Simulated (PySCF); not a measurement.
# spiropentane (C₅H₈): runs on many settings

Aim: see how spiropentane (C₅H₈) (`C1CC12CC2`) answers to the choice of functional, basis, grid and SCF options.

Computed with PySCF 2.14.0, with density-fitted response routines of our own, on a single molecule, in the gas phase or a continuum. Atoms count from 0, in the outputs and in this text.

## Step 1: Starting geometry

13 atoms, charge 0, multiplicity 1; geometry from: GFN2-xTB.

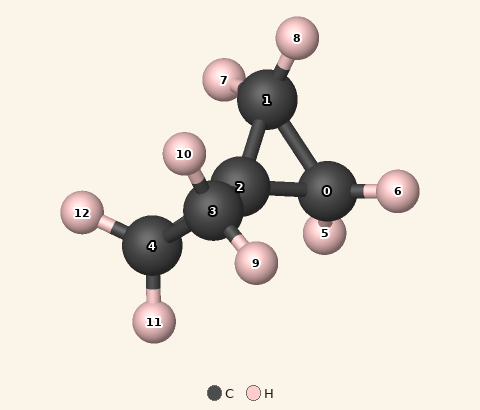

The starting geometry (carbon dark grey, hydrogen pink), atoms numbered; sticks join atoms by distance.

## Step 2: Shielding tensors: PBE0/pcSseg-1

The job: settings as JSON, then the geometry in Å.

```
{"job": {"kind": "nmr", "xc": "PBE0", "basis": "pcSseg-1"}, "charge": 0, "multiplicity": 1}
C      0.967088    -0.809056     0.768988
C      1.442695     0.202389    -0.252366
C     -0.000052     0.000846    -0.001695
C     -1.186714     0.837761     0.275041
C     -1.224221    -0.230542    -0.797259
H      1.069040    -1.858709     0.532432
H      1.114769    -0.584140     1.815688
H      1.865280    -0.166319    -1.176160
H      1.909933     1.108056     0.107512
H     -1.742172     0.664779     1.185801
H     -1.176247     1.872610    -0.036792
H     -1.804497    -1.122580    -0.608318
H     -1.239290     0.085392    -1.830601
```

Level: GIAO PBE0/pcSseg-1 NMR shielding, non-relativistic, gas phase.

On the command line:

```
$ OMP_NUM_THREADS=1 python probes_run.py task.json out
```

One launch serves the whole session: the jobs run in the order shown.

Output:

```text
coarse grid: 10392 points
cycle   1  E = -194.9476725761  dE =  8.052e-01  |g| = 3.305e-01  |ddm| = 3.122e+00
cycle   2  E = -194.9448257749  dE =  2.847e-03  |g| = 3.648e-01  |ddm| = 6.416e-01
cycle   3  E = -194.9798498085  dE = -3.502e-02  |g| = 3.512e-02  |ddm| = 3.501e-01
cycle   4  E = -194.9800187021  dE = -1.689e-04  |g| = 2.136e-02  |ddm| = 4.383e-02
cycle   5  E = -194.9801211044  dE = -1.024e-04  |g| = 2.087e-03  |ddm| = 1.800e-02
cycle   6  E = -194.9801220336  dE = -9.292e-07  |g| = 1.586e-04  |ddm| = 2.622e-03
final grid: 99016 points
cycle   7  E = -195.0104576686  dE = -3.031e-05  |g| = 7.765e-03  |ddm| = 2.589e-02
cycle   8  E = -195.0104521863  dE =  5.482e-06  |g| = 9.130e-03  |ddm| = 1.518e-02
cycle   9  E = -195.0104736649  dE = -2.148e-05  |g| = 7.773e-04  |ddm| = 8.438e-03
cycle  10  E = -195.0104737965  dE = -1.316e-07  |g| = 1.231e-04  |ddm| = 6.744e-04
cycle  11  E = -195.0104738000  dE = -3.479e-09  |g| = 1.164e-05  |ddm| = 1.336e-04
cycle  12  E = -195.0104738000  dE = -2.814e-11  |g| = 1.269e-06  |ddm| = 1.725e-05
converged SCF energy = -195.0104738000

GIAO shielding tensors (ppm)
atom      isotropic    diamagn.    paramagn.     s11        s22        s33       span
  0 C      177.185     250.654     -73.469    150.626    174.483    206.447     55.821
  1 C      177.185     250.651     -73.466    150.682    174.495    206.376     55.694
  2 C      176.810     252.225     -75.416    117.427    206.458    206.544     89.117
  3 C      177.181     250.648     -73.467    150.652    174.484    206.407     55.755
  4 C      177.183     250.659     -73.476    150.633    174.491    206.423     55.790
  5 H       30.903      30.686       0.217     24.960     27.624     40.123     15.163
  6 H       30.902      30.687       0.215     24.964     27.619     40.122     15.158
  7 H       30.898      30.681       0.217     24.958     27.617     40.119     15.161
  8 H       30.898      30.681       0.218     24.959     27.615     40.121     15.162
  9 H       30.900      30.684       0.216     24.957     27.621     40.122     15.165
 10 H       30.896      30.676       0.220     24.960     27.613     40.116     15.157
 11 H       30.901      30.686       0.215     24.957     27.624     40.122     15.165
 12 H       30.902      30.686       0.216     24.966     27.617     40.122     15.155
```

Wall time 13 s (1 thread of Intel Xeon Platinum 8488C, shared host); peak memory 0.6 GiB.

The references, computed at this level on geometries of the same kind, shield at (ppm): 1H TMS 31.72, 13C TMS 186.9. Their shielding less the atom's gives the shift. The references are single molecules in the gas phase. Atoms listed in one row are averaged.

```tsv
atoms	environment	σ (ppm)	δ (ppm)	δ scaled to CDCl3
C2	three-membered-ring carbon	176.8	10.1	8.0
C0, C1, C3, C4	three-membered-ring carbon	177.2	9.7	7.6
H5, H6, H7, H8, H9 and 3 more	hydrogen on a three-membered-ring carbon	30.90	0.82	0.88
```

The scaled column applies a straight-line fit of computed shieldings to shifts measured in CDCl3 (root-mean-square error 0.16 ppm for H, 1.9 ppm for C).

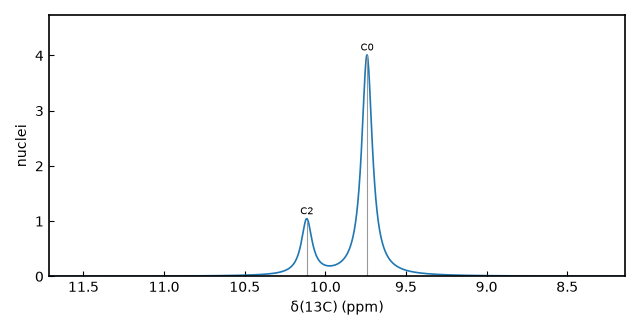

13C lines at the computed shifts, without couplings. Lines are broadened to a width of 0.08 ppm (Lorentzian).

The run also stored atomic charges by several schemes (e):

```tsv
atoms	Mulliken	IAO	Hirshfeld	ESP fit
C0, C1, C3, C4	-0.17	-0.29	-0.09	-0.31
C2	-0.31	-0.01	-0.01	0.28
```

ESP fit charges:

C0 -0.32; C1 -0.31; C2 0.28; C3 -0.32; C4 -0.30; H5 0.12; H6 0.12; H7 0.12; H8 0.12; H9 0.12; H10 0.12; H11 0.12; H12 0.12

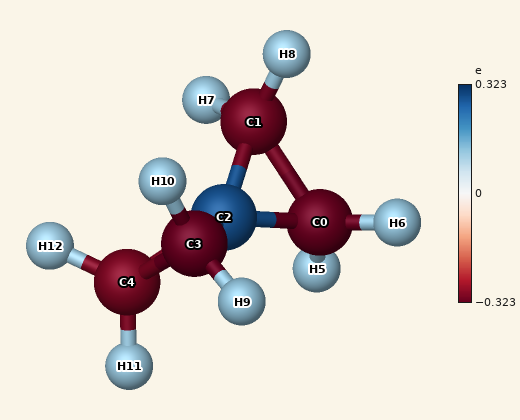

ESP fit charges, as colours on the atoms.

Mayer bond orders: C0–C1 0.99, C1–C2 0.94, C2–C3 0.94, C3–C4 0.99, C2–C0 0.94, C4–C2 0.94.

Ring of atoms C0, C1, C2: NICS(0) -40.6, NICS(1) -6.7, NICS(1)zz -19.9 ppm (means of both faces).

In rings of three or four atoms NICS is ruled by the nearby σ bonds, so it says little on aromaticity.

Ring of atoms C2, C3, C4: NICS(0) -40.6, NICS(1) -6.7, NICS(1)zz -19.9 ppm (means of both faces).

In rings of three or four atoms NICS is ruled by the nearby σ bonds, so it says little on aromaticity.

Orbitals, density, ELF and potential are computed afterwards from the orbital file.

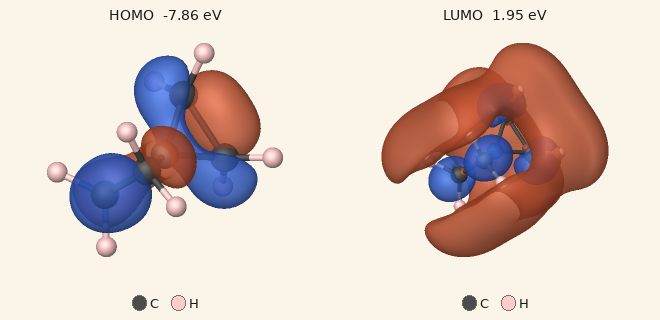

PBE0/pcSseg-1 orbitals near the gap, drawn at the value that encloses 70 % of each; the two colours are the two signs.

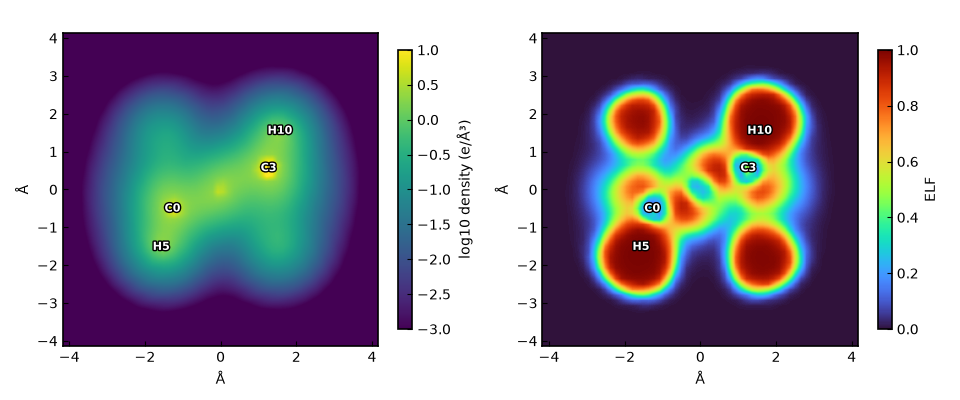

Density (left) and ELF (right) in a plane through or near 4 of the atoms.

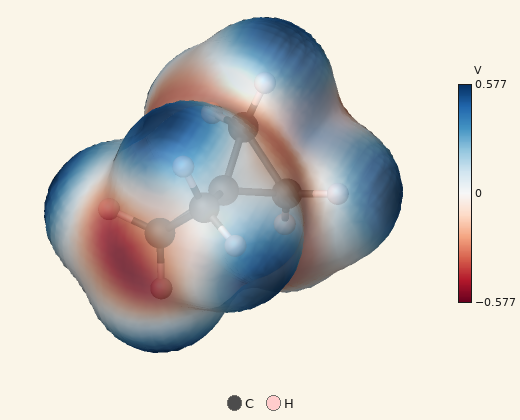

Electrostatic potential on the surface of density 0.002 e/bohr³; red is low, blue high. It runs from -0.49 V near C0 to 0.58 V near H10.

## Step 3: Ultraviolet spectrum: PBE0/def2-SVPD

Same as in step 2 but for these lines:

```diff
@@ -1,2 +1,2 @@
-{"job": {"kind": "nmr", "xc": "PBE0", "basis": "pcSseg-1"}, "charge": 0, "multiplicity": 1}
+{"job": {"kind": "uv", "xc": "PBE0", "basis": "def2-SVPD", "nstates": 6, "ntriplets": 2}, "charge": 0, "multiplicity": 1}
 C      0.967088    -0.809056     0.768988
```

With the program's defaults for keys left out, this is: TDDFT PBE0/def2-SVPD, vertical, gas phase, core orbitals frozen in the response.

Output:

```text
coarse grid: 10392 points
cycle   1  E = -194.8496395823  dE =  7.538e-01  |g| = 3.155e-01  |ddm| = 7.317e+00
cycle   2  E = -194.8465983616  dE =  3.041e-03  |g| = 3.496e-01  |ddm| = 1.408e+00
cycle   3  E = -194.8797969277  dE = -3.320e-02  |g| = 3.562e-02  |ddm| = 7.104e-01
cycle   4  E = -194.8799781895  dE = -1.813e-04  |g| = 2.205e-02  |ddm| = 1.196e-01
cycle   5  E = -194.8800903739  dE = -1.122e-04  |g| = 1.868e-03  |ddm| = 5.762e-02
cycle   6  E = -194.8800911748  dE = -8.010e-07  |g| = 1.662e-04  |ddm| = 6.782e-03
final grid: 99016 points
cycle   7  E = -194.9097662726  dE = -3.156e-05  |g| = 7.461e-03  |ddm| = 1.451e-01
cycle   8  E = -194.9097609356  dE =  5.337e-06  |g| = 8.765e-03  |ddm| = 3.555e-02
cycle   9  E = -194.9097814223  dE = -2.049e-05  |g| = 7.833e-04  |ddm| = 1.725e-02
cycle  10  E = -194.9097815616  dE = -1.393e-07  |g| = 1.102e-04  |ddm| = 2.060e-03
cycle  11  E = -194.9097815645  dE = -2.888e-09  |g| = 1.217e-05  |ddm| = 3.621e-04
cycle  12  E = -194.9097815645  dE = -3.394e-11  |g| = 1.649e-06  |ddm| = 7.990e-05
converged SCF energy = -194.9097815645

Static polarisability (au): isotropic 56.288, principal 52.349 52.370 64.144

Singlet excitations
state   eV       nm        f      main configurations
  1   7.8075    158.8   0.01063   H->L 0.97
  2   8.0489    154.0   0.02702   H-1->L 0.96
  3   8.0534    154.0   0.02695   H-2->L 0.95
  4   8.2694    149.9   0.04211   H->L+1 0.96
  5   8.2708    149.9   0.04234   H->L+2 0.96
  6   8.3422    148.6   0.00000   H->L+3 0.97

Triplet excitations (Tamm-Dancoff, eV): 7.6749 7.8837
```

Run time: 16 s. Hardware: 1 thread of Intel Xeon Platinum 8488C, shared host; peak memory 0.72 GiB.

Frontier orbitals and where they lie:

```tsv
orbital	eV	atoms
HOMO−3	-9.99	C4 14 %, C3 14 %, C0 14 %
HOMO−2	-8.15	C2 33 %, C4 13 %, C3 13 %
HOMO−1	-8.14	C2 33 %, C1 13 %, C0 13 %
HOMO	-7.88	C0 20 %, C3 20 %, C4 20 %
LUMO	1.07	C0 13 %, C4 13 %, C3 13 %
LUMO+1	1.54	H8 13 %, H5 13 %, H11 12 %
LUMO+2	1.54	H9 13 %, H12 13 %, H7 12 %
```

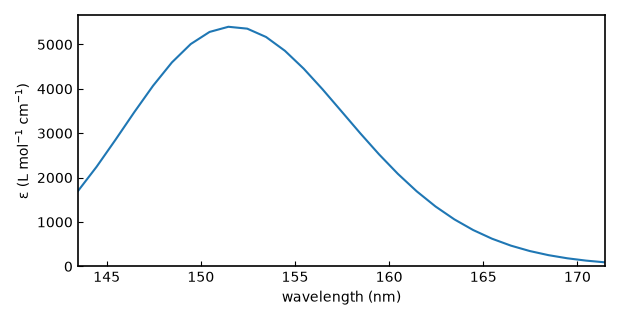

Absorption spectrum: each of the 6 states is a Gaussian band of 0.4 eV half-width at 1/e. Beyond the last state computed it falls off for lack of states.

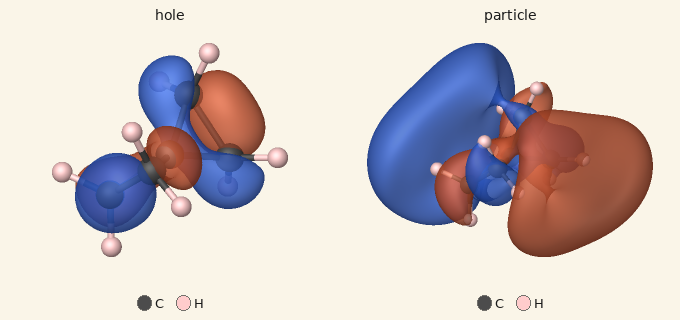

Leading natural transition orbitals of singlet state 5: the electron leaves the hole (left) for the particle orbital (right).

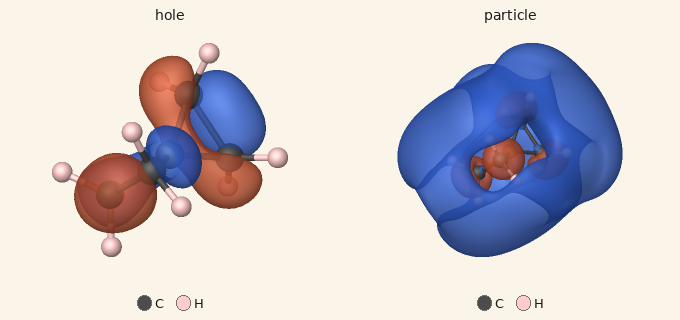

Leading natural transition orbitals of singlet state 1: the electron leaves the hole (left) for the particle orbital (right).

Ground-state properties from the same run:

```tsv
property	computed
dipole moment (D)	0.00
polarisability (Å³)	8.34
HOMO–LUMO gap (eV)	8.95
−ε(HOMO) (eV)	7.88
```

## Step 4: Shielding tensors: wB97X/6-31G* in dichloromethane

Same as in step 3 but for these lines:

```diff
@@ -1,2 +1,2 @@
-{"job": {"kind": "uv", "xc": "PBE0", "basis": "def2-SVPD", "nstates": 6, "ntriplets": 2}, "charge": 0, "multiplicity": 1}
+{"job": {"kind": "nmr", "xc": "wB97X", "basis": "6-31G*", "solvent": "dichloromethane", "pop": false}, "charge": 0, "multiplicity": 1}
 C      0.967088    -0.809056     0.768988
```

Method: GIAO wB97X/6-31G* NMR shielding, non-relativistic, IEF-PCM dichloromethane.

Output:

```text
coarse grid: 10392 points
cycle   1  E = -195.2527327689  dE =  1.165e+00  |g| = 2.111e-01  |ddm| = 3.148e+00
cycle   2  E = -195.2667282777  dE = -1.400e-02  |g| = 7.440e-02  |ddm| = 2.426e-01
cycle   3  E = -195.2681128539  dE = -1.385e-03  |g| = 3.099e-02  |ddm| = 9.927e-02
cycle   4  E = -195.2683751139  dE = -2.623e-04  |g| = 4.707e-03  |ddm| = 3.251e-02
cycle   5  E = -195.2683807281  dE = -5.614e-06  |g| = 1.587e-03  |ddm| = 6.153e-03
final grid: 99016 points
cycle   6  E = -195.2247017583  dE = -8.287e-05  |g| = 4.224e-03  |ddm| = 2.424e-02
cycle   7  E = -195.2247053524  dE = -3.594e-06  |g| = 3.031e-03  |ddm| = 6.790e-03
cycle   8  E = -195.2247075481  dE = -2.196e-06  |g| = 3.629e-04  |ddm| = 2.680e-03
cycle   9  E = -195.2247075998  dE = -5.168e-08  |g| = 1.302e-04  |ddm| = 6.162e-04
cycle  10  E = -195.2247076040  dE = -4.196e-09  |g| = 1.523e-05  |ddm| = 1.230e-04
cycle  11  E = -195.2247076042  dE = -1.614e-10  |g| = 4.440e-06  |ddm| = 5.865e-05
converged SCF energy = -195.2247076042

GIAO shielding tensors (ppm)
atom      isotropic    diamagn.    paramagn.     s11        s22        s33       span
  0 C      191.482     254.271     -62.789    167.123    188.997    218.327     51.204
  1 C      191.477     254.276     -62.799    167.162    189.010    218.259     51.097
  2 C      189.944     243.452     -53.508    135.877    216.944    217.012     81.135
  3 C      191.482     254.275     -62.794    167.151    189.004    218.290     51.139
  4 C      191.485     254.274     -62.789    167.133    189.010    218.310     51.177
  5 H       31.638      30.917       0.721     25.875     28.153     40.887     15.012
  6 H       31.638      30.918       0.720     25.879     28.148     40.886     15.007
  7 H       31.633      30.911       0.722     25.873     28.145     40.882     15.010
  8 H       31.634      30.913       0.722     25.874     28.145     40.884     15.010
  9 H       31.637      30.918       0.719     25.873     28.152     40.887     15.014
 10 H       31.632      30.907       0.724     25.875     28.142     40.879     15.004
 11 H       31.637      30.917       0.720     25.872     28.153     40.886     15.014
 12 H       31.637      30.914       0.723     25.881     28.146     40.885     15.004
```

It took 8.2 s on 1 thread of Intel Xeon Platinum 8488C, shared host; peak memory 0.54 GiB.

In short: σ C2 189.9, C0 191.5, H5 31.64 ppm (means over like atoms).

## Step 5: Excited states and response: HF/def2-SVPD

Same as in step 4 but for these lines:

```diff
@@ -1,2 +1,2 @@
-{"job": {"kind": "nmr", "xc": "wB97X", "basis": "6-31G*", "solvent": "dichloromethane", "pop": false}, "charge": 0, "multiplicity": 1}
+{"job": {"kind": "uv", "xc": "HF", "basis": "def2-SVPD", "nstates": 1, "ntriplets": 5, "tda": true, "scf": {"guess": "vsap"}}, "charge": 0, "multiplicity": 1}
 C      0.967088    -0.809056     0.768988
```

Method: TDA HF/def2-SVPD, vertical, gas phase, core orbitals frozen in the response.

Output:

```text
final grid: 99016 points
cycle   1  E = -193.0151217025  dE = -7.175e-01  |g| = 1.665e+00  |ddm| = 1.562e+01
cycle   2  E = -193.4607403754  dE = -4.456e-01  |g| = 1.163e+00  |ddm| = 1.356e+01
cycle   3  E = -193.7817283385  dE = -3.210e-01  |g| = 1.056e-01  |ddm| = 2.628e+00
cycle   4  E = -193.7862368487  dE = -4.509e-03  |g| = 4.073e-02  |ddm| = 7.114e-01
cycle   5  E = -193.7868877121  dE = -6.509e-04  |g| = 8.658e-03  |ddm| = 2.652e-01
cycle   6  E = -193.7869406536  dE = -5.294e-05  |g| = 1.263e-03  |ddm| = 8.325e-02
cycle   7  E = -193.7869417909  dE = -1.137e-06  |g| = 2.779e-04  |ddm| = 1.577e-02
cycle   8  E = -193.7869418440  dE = -5.314e-08  |g| = 5.411e-05  |ddm| = 3.563e-03
cycle   9  E = -193.7869418461  dE = -2.114e-09  |g| = 1.119e-05  |ddm| = 4.646e-04
cycle  10  E = -193.7869418462  dE = -7.026e-11  |g| = 1.992e-06  |ddm| = 7.922e-05
converged SCF energy = -193.7869418462

Static polarisability (au): isotropic 53.709, principal 50.214 50.235 60.676

Singlet excitations
state   eV       nm        f      main configurations
  1   8.9591    138.4   0.01468   H->L 0.83

Triplet excitations (Tamm-Dancoff, eV): 8.7344 8.7465 8.7475 8.9416 9.1914
```

Wall time 3.9 s (1 thread of Intel Xeon Platinum 8488C, shared host); peak memory 0.68 GiB.

In short: HOMO -10.75 eV, LUMO 2.86 eV; lowest singlet 8.96 eV.

(Continued in part 2 of 2.)
